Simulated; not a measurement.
# K on Mo(110): change of the work function, part 3 of 4

Wanted: Δφ(θ) for K/Mo(110), starting from the hollow site.

Plane-wave DFT, PBE, built-in PAW.

So far, work function, upper face (eV): step 2 (the clean slab) 4.60; step 3 (37 atoms, coverage 0.111 ML, cell 3x3) 2.13.

## 4. The covered slab, k-mesh 6×6×1, coverage 0.25 ML

System of this step: KMo16 (K/Mo(110)). The cell holds 17 atoms: 16 Mo and 1 K. Its edges and angles: a = 5.456 Å, b = 5.456 Å, c = 27.974 Å, α = 90.0°, β = 90.0°, γ = 70.5°. Vacuum lies along c.

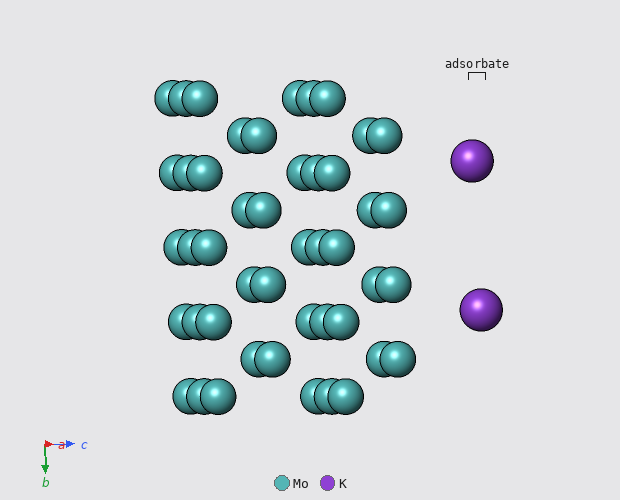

The cell of this step (molybdenum teal, potassium purple). 1×2×1 cells are drawn. Some periodic images of atoms are drawn too.

Another coverage, to see how the dipoles act on each other as their distance changes.

input.yaml reads:

```yaml
crystal:
  lattice:
    - [4.4547727214, -3.15, 0.0]
    - [4.4547727214, 3.15, 0.0]
    - [0.0, 0.0, 27.9738267949]
  atoms:
    - { symbol: Mo, position: [0.0, 0.0, 0.3217293103] }
    - { symbol: Mo, position: [0.25, 0.25, 0.4013532522] }
    - { symbol: Mo, position: [0.0, 0.0, 0.481771987] }
    - { symbol: Mo, position: [0.25, 0.25, 0.5584919775] }
    - { symbol: Mo, position: [0.0, 0.5, 0.3217293103] }
    - { symbol: Mo, position: [0.25, 0.75, 0.4013532522] }
    - { symbol: Mo, position: [0.0, 0.5, 0.481771987] }
    - { symbol: Mo, position: [0.25, 0.75, 0.5584919775] }
    - { symbol: Mo, position: [0.5, 0.0, 0.3217293103] }
    - { symbol: Mo, position: [0.75, 0.25, 0.4013532522] }
    - { symbol: Mo, position: [0.5, 0.0, 0.481771987] }
    - { symbol: Mo, position: [0.75, 0.25, 0.5584919775] }
    - { symbol: Mo, position: [0.5, 0.5, 0.3217293103] }
    - { symbol: Mo, position: [0.75, 0.75, 0.4013532522] }
    - { symbol: Mo, position: [0.5, 0.5, 0.481771987] }
    - { symbol: Mo, position: [0.75, 0.75, 0.5584919775] }
    - { symbol: K, position: [0.42, 0.42, 0.6782706897] }
kpoints:
  mp_grid: { grid: [6, 6, 1] }
hamiltonian:
  xc: pbe
scf:
  occupations: { method: fermi_dirac, width: 0.1 }
  convergence: { dr2_threshold: 1.0e-08 }
efield:
  axis: 3
  dipole_correction: true
  ramp_position: 0.97
  ramp_width: 0.06
relax:
  f_tol: 0.02
  max_steps: 60
  constraints: [{ sites: [0, 1, 4, 5, 8, 9, 12, 13] }]
output:
  dos: { projected: true, e_range: [-8, 4] }
  write_potential: true
  write_density: true
  volumetric_format: npy
  elf: true
```

The run is started by

```sh
$ dft run input.yaml --threads 4 --pin off --max-ram 16384MiB --backend cpu --events-out ev --progress --plain --runs-dir out
```

Numbers of over 12 decimals in the logs are rounded to 6 here.

The program printed:

```text
[...]
Crystal: 17 atoms, lattice volume = 785.087 Å³
Basis set: ecut = 420 eV, 15373 PW (Γ), exchange–correlation on 80×80×384 points (8 copies of the dense FFT grid, shifted against one another)
Bands: 140, of which v1, the nominal top of the filled ones, is band 117 counted from 1 (116 counted from 0)
Symmetry: 2 space group operations
[...]
k-points: 13 of 36 (time reversal used)
[...]
SCF iter   1: F=—  HF=-80825.639599 eV  |F-HF|=—  |Δ(HF+E_count)|=         —  Δρ=6.59e-3  dr2=1.82e1  ethr=1.77e-3  p=0.629 e·Å  D=1.45e-1 V/Å  ΔV_dip=-4.06 eV  dr2_dipole=1.61e1  V_vac-E_F(+/−)=0.95/5.01 eV  ⟨swp⟩=9.2  Hψ=9022  notcnv=0
[...]
SCF iter  12: F=-80825.278751 eV  HF=-80825.278751 eV  |F-HF|=1.05e-9  |Δ(HF+E_count)|=   3.71e-9  Δρ=3.08e-7  dr2=1.81e-9  ethr=4.29e-12  p=0.435 e·Å  D=1.00e-1 V/Å  ΔV_dip=-2.80 eV  dr2_dipole=1.78e-10  V_vac-E_F(+/−)=1.85/4.65 eV  ⟨swp⟩=11.5  Hψ=12726  notcnv=0
SCF 1 converged in 12 iterations: F = -80825.278751 eV  dr2 = 1.81e-9
[...]
relax step   1: F+E_penalty+E_count = -80825.27875064 eV  Δ(F+E_penalty+E_count) = +0.000e0 eV  max|allowed force component| = 3.552e-1 eV/Å  Δτ_max = 0.0000 Å  (12 SCF iters, accepted)
[...]
SCF iter  10: F=-80825.295664 eV  HF=-80825.295664 eV  |F-HF|=0.00e0  |Δ(HF+E_count)|=   8.31e-9  Δρ=5.43e-7  dr2=7.38e-9  ethr=4.29e-12  p=0.445 e·Å  D=1.03e-1 V/Å  ΔV_dip=-2.87 eV  dr2_dipole=6.74e-11  V_vac-E_F(+/−)=1.78/4.65 eV  ⟨swp⟩=9.0  Hψ=13893  notcnv=0
SCF 2 converged in 10 iterations: F = -80825.295664 eV  dr2 = 7.38e-9
relax step   2: F+E_penalty+E_count = -80825.29566408 eV  Δ(F+E_penalty+E_count) = -1.691e-2 eV  max|allowed force component| = 2.758e-1 eV/Å  Δτ_max = 0.0670 Å  (10 SCF iters, accepted)
SCF iter   1: F=—  HF=-80825.330827 eV  |F-HF|=—  |Δ(HF+E_count)|=         —  Δρ=1.42e-3  dr2=7.89e-2  ethr=6.00e-4  p=0.445 e·Å  D=1.03e-1 V/Å  ΔV_dip=-2.87 eV  dr2_dipole=2.21e-3  V_vac-E_F(+/−)=1.79/4.66 eV  ⟨swp⟩=3.8  Hψ=3333  notcnv=1
[...]
SCF iter   9: F=-80825.328773 eV  HF=-80825.328773 eV  |F-HF|=1.44e-9  |Δ(HF+E_count)|=   1.39e-8  Δρ=3.55e-7  dr2=3.09e-9  ethr=4.29e-12  p=0.459 e·Å  D=1.06e-1 V/Å  ΔV_dip=-2.96 eV  dr2_dipole=6.71e-10  V_vac-E_F(+/−)=1.68/4.65 eV  ⟨swp⟩=12.6  Hψ=13520  notcnv=0
SCF 3 converged in 9 iterations: F = -80825.328773 eV  dr2 = 3.09e-9
relax step   3: F+E_penalty+E_count = -80825.32877282 eV  Δ(F+E_penalty+E_count) = -3.311e-2 eV  max|allowed force component| = 9.365e-2 eV/Å  Δτ_max = 0.1376 Å  (9 SCF iters, accepted)
[...]
relax step   4: F+E_penalty+E_count = -80825.33216904 eV  Δ(F+E_penalty+E_count) = -3.396e-3 eV  max|allowed force component| = 5.048e-2 eV/Å  Δτ_max = 0.0886 Å  (9 SCF iters, accepted)
[...]
relax step   5: F+E_penalty+E_count = -80825.33604604 eV  Δ(F+E_penalty+E_count) = -3.877e-3 eV  max|allowed force component| = 3.778e-2 eV/Å  Δτ_max = 0.1951 Å  (9 SCF iters, accepted)
[...]
relax step   6: F+E_penalty+E_count = -80825.33814679 eV  Δ(F+E_penalty+E_count) = -2.101e-3 eV  max|allowed force component| = 6.100e-2 eV/Å  Δτ_max = 0.1952 Å  (9 SCF iters, accepted)
[...]
relax step   7: F+E_penalty+E_count = -80825.33963677 eV  Δ(F+E_penalty+E_count) = -1.490e-3 eV  max|allowed force component| = 4.616e-2 eV/Å  Δτ_max = 0.1947 Å  (8 SCF iters, accepted)
SCF iter   1: F=—  HF=-80825.339095 eV  |F-HF|=—  |Δ(HF+E_count)|=         —  Δρ=3.22e-4  dr2=1.81e-3  ethr=2.69e-6  p=0.465 e·Å  D=1.07e-1 V/Å  ΔV_dip=-3.00 eV  dr2_dipole=2.97e-4  V_vac-E_F(+/−)=1.65/4.64 eV  ⟨swp⟩=4.8  Hψ=4117  notcnv=0
[...]
SCF iter   8: F=-80825.339980 eV  HF=-80825.339980 eV  |F-HF|=4.66e-10  |Δ(HF+E_count)|=   5.08e-9  Δρ=2.52e-7  dr2=1.32e-9  ethr=4.29e-12  p=0.465 e·Å  D=1.07e-1 V/Å  ΔV_dip=-2.99 eV  dr2_dipole=4.26e-11  V_vac-E_F(+/−)=1.65/4.65 eV  ⟨swp⟩=10.2  Hψ=11866  notcnv=0
SCF 8 converged in 8 iterations: F = -80825.339980 eV  dr2 = 1.32e-9
relax step   8: F+E_penalty+E_count = -80825.33997961 eV  Δ(F+E_penalty+E_count) = -3.428e-4 eV  max|allowed force component| = 1.287e-2 eV/Å  Δτ_max = 0.0544 Å  (8 SCF iters, accepted)
[...]
WARN: The output density's exchange-correlation potential varies sharply where the density is thin. Do not read a vacuum level from v_tot or v_xc, or from such a field of the output density. On a cell that repeats whose density bears no net charge and no dipole along the vacuum's axis use v_es (v_loc + v_h of the components); under efield.dipole_correction with no amplitude use v_es + v_field, which holds any externa [...]
SCF converged after 8 iterations
Free energy (F): -80825.339980 eV
[...]
Internal energy: -80824.857618 eV  (E = F + TS)
E sigma→0 (E₀):  -80825.098799 eV
Entropy (-TS):   -0.482361 eV (-28.374 meV/atom)
Fermi energy:    5.055812 eV
Dipole field:    D = 0.107066 V/Å  (p = 0.464523 e·Å, saw-weighted, corrected)
Work function:   Φ+ = 1.6507 eV   Φ− = 4.6458 eV
[...]
--- Forces (eV/Å), atoms counted from 1 ---
  atom   1  Mo     0.00054052     0.00000000     0.50635630
  atom   2  Mo    -0.00911641     0.00000000    -0.49385407
  atom   3  Mo     0.01286893     0.00000000    -0.00989284
  atom   4  Mo     0.00376437     0.00000000    -0.00102285
  atom   5  Mo    -0.00007533     0.00003160     0.49958322
  atom   6  Mo    -0.00733724    -0.00874530    -0.51760767
  atom   7  Mo     0.00753596     0.00222721     0.00297994
  atom   8  Mo    -0.01072783     0.00092502     0.00388624
  atom   9  Mo    -0.00007533    -0.00003160     0.49958322
  atom  10  Mo    -0.00733724     0.00874530    -0.51760767
  atom  11  Mo     0.00753596    -0.00222721     0.00297994
  atom  12  Mo    -0.01072783    -0.00092502     0.00388624
  atom  13  Mo     0.00059613     0.00000000     0.51687173
  atom  14  Mo    -0.00573349     0.00000000    -0.49407884
  atom  15  Mo     0.00961632     0.00000000    -0.00518462
  atom  16  Mo     0.00888942     0.00000000     0.00249914
  atom  17  K     -0.00022496     0.00000000     0.00059506
  max |Σ_I F_I| component: 2.75e-5 eV/Å
--- Band table (eV; the first three rows and the last of 13) ---
  k-point 0: bands = [... 113 lower, 5.5517, 5.8283, 5.9333, 5.9600, 5.9998, 6.0260, 6.0313, 6.0514, ... 19 higher]
  k-point 1: bands = [... 113 lower, 5.4335, 5.5286, 5.5433, 5.6633, 5.7095, 5.7706, 6.0160, 6.0850, ... 19 higher]
  k-point 2: bands = [... 113 lower, 4.5938, 4.6783, 4.8621, 5.1070, 5.3888, 5.5970, 5.6232, 5.6536, ... 19 higher]
  k-point 12: bands = [... 113 lower, 4.2547, 4.3258, 4.3371, 4.3573, 4.3629, 4.5198, 4.5474, 4.9366, ... 19 higher]
--- Relaxed structure (8 steps of the walk, 8 accepted, 0 SCFs on fresh bases) ---
  F+E_penalty+E_count = -80825.33997961 eV   max|allowed force component| = 1.287e-2 eV/Å
  atoms:
    - { symbol: Mo, position: [0.0, 0.0, 0.3217293103] }
    - { symbol: Mo, position: [0.25, 0.25, 0.401353] }
    - { symbol: Mo, position: [-0.000292588, -0.000292588, 0.481457] }
    - { symbol: Mo, position: [0.250008, 0.250008, 0.559615] }
    - { symbol: Mo, position: [0.0, 0.5, 0.3217293103] }
    - { symbol: Mo, position: [0.25, 0.75, 0.401353] }
    - { symbol: Mo, position: [-0.000217482, 0.499728, 0.481490] }
    - { symbol: Mo, position: [0.248174, 0.751651, 0.558533] }
    - { symbol: Mo, position: [0.5, 0.0, 0.3217293103] }
    - { symbol: Mo, position: [0.75, 0.25, 0.401353] }
    - { symbol: Mo, position: [0.499728, -0.000217482, 0.481490] }
    - { symbol: Mo, position: [0.751651, 0.248174, 0.558533] }
    - { symbol: Mo, position: [0.5, 0.5, 0.3217293103] }
    - { symbol: Mo, position: [0.75, 0.75, 0.401353] }
    - { symbol: Mo, position: [0.499730, 0.499730, 0.481554] }
    - { symbol: Mo, position: [0.749410, 0.749410, 0.559593] }
    - { symbol: K, position: [0.500088, 0.500088, 0.669707] }
```

Run time: 5.1 min. Hardware: 4 threads of Arm Neoverse V2, shared host; peak memory 3 GiB; 20 min of CPU time.

Relaxation path:

```tsv
step	energy less that of the first step (eV)	largest force component (eV/Å)
1	0.0000	0.3552
2	-0.0169	0.2758
3	-0.0500	0.0936
4	-0.0534	0.0505
5	-0.0573	0.0378
6	-0.0594	0.0610
7	-0.0609	0.0462
8	-0.0612	0.0129
```

Forces are held to the 2 operations that the run works with; a distortion that breaks them can't arise in this run.

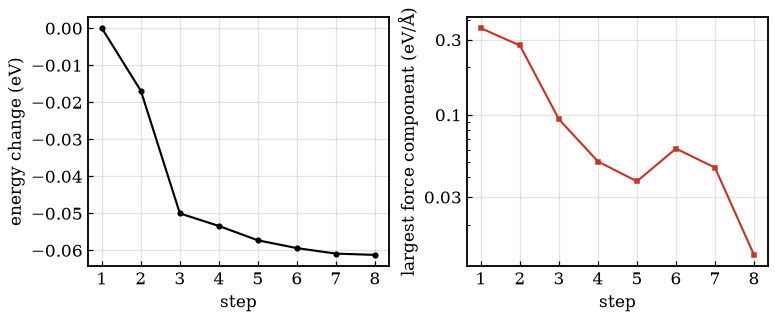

Energy and largest force along the relaxation.

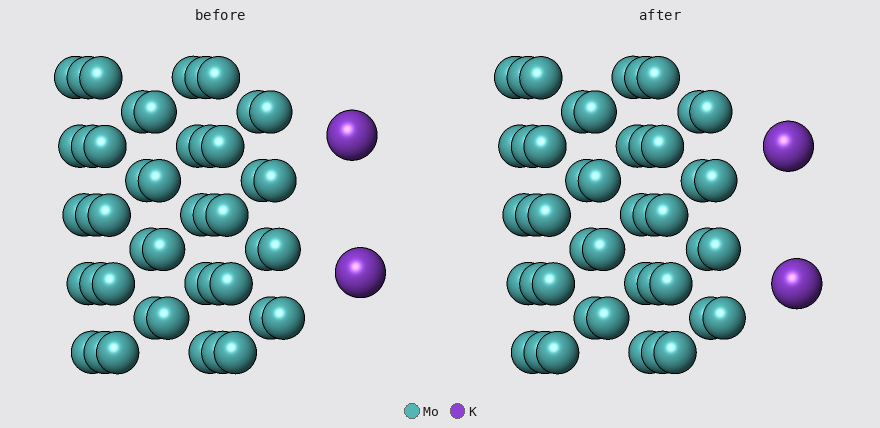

Before and after, at one scale.

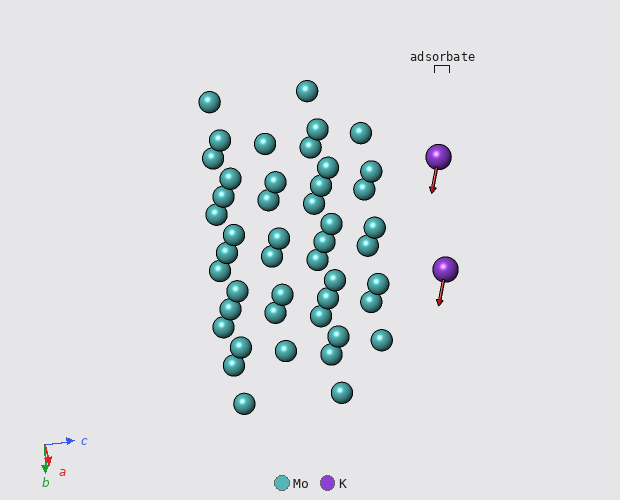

Displacements in the relaxation, exaggerated; the longest in the cell stands for 0.75 Å. 1×2×1 cells are drawn. Some periodic images of atoms are drawn too.

The atoms that moved most (Å):

```tsv
atom	dx	dy	dz	length
K17	0.714	0.000	-0.240	0.753
Mo4	0.000	0.000	0.031	0.031
Mo16	-0.005	0.000	0.031	0.031
Mo8	-0.001	0.011	0.001	0.011
Mo12	-0.001	-0.011	0.001	0.011
Mo3	-0.003	0.000	-0.009	0.009
Mo11	-0.002	0.000	-0.008	0.008
Mo7	-0.002	0.000	-0.008	0.008
```

The relaxed structure:

```xyz
17
Lattice="4.4548 -3.1500 0.0000 4.4548 3.1500 0.0000 0.0000 0.0000 27.9738" Properties=species:S:1:pos:R:3
Mo    0.0000    0.0000    9.0000
Mo    2.2274    0.0000   11.2274
Mo   -0.0026    0.0000   13.4682
Mo    2.2275    0.0000   15.6546
Mo    2.2274    1.5750    9.0000
Mo    4.4548    1.5750   11.2274
Mo    2.2252    1.5748   13.4691
Mo    4.4540    1.5860   15.6243
Mo    2.2274   -1.5750    9.0000
Mo    4.4548   -1.5750   11.2274
Mo    2.2252   -1.5748   13.4691
Mo    4.4540   -1.5860   15.6243
Mo    4.4548    0.0000    9.0000
Mo    6.6822    0.0000   11.2274
Mo    4.4524    0.0000   13.4709
Mo    6.6769    0.0000   15.6540
K     4.4556    0.0000   18.7343
```

Numbers from this step:

```yaml
energy_at_zero_smearing: -80825.0988 eV
work_function_upper_face: 1.651 eV
work_function_lower_face: 4.646 eV
dipole_along_the_normal: 0.4645 e·Å
step_between_the_vacuum_levels: -2.995 eV
```

Running mean over 2.227 Å of the planar mean; the ramp of the sawtooth is left out. Table of electron's electrostatic potential energy less the Fermi level by z:

```tsv
z (Å)	electron's electrostatic potential energy less the Fermi level (eV)
4	4.64
6	4.51
8	-6.01
10	-12.7
12	-12.8
14	-13.2
16	-11.6
18	0.496
20	0.353
22	1.56
24	1.64
```

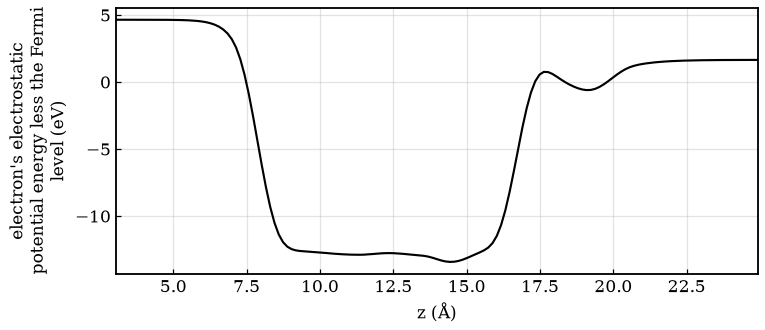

Electron's electrostatic potential energy less the Fermi level, plotted against z.

(Part 3 of 4 ends here.)

[Logs are printed without paths, hosts, clocks, repeated set-up lines and the standing remarks that a program may print on its own settings, such as how far it seeks lower states.]

[Hosts, paths, dates, database ids (printed as entryN), source tags and the programs' standing remarks are cut or masked in the printed files.]

[Maps of the electrostatic potential energy from the program leave out the sawtooth potential of an applied field or a dipole correction, so their vacuum need not be flat; planar profiles and work functions include it.]
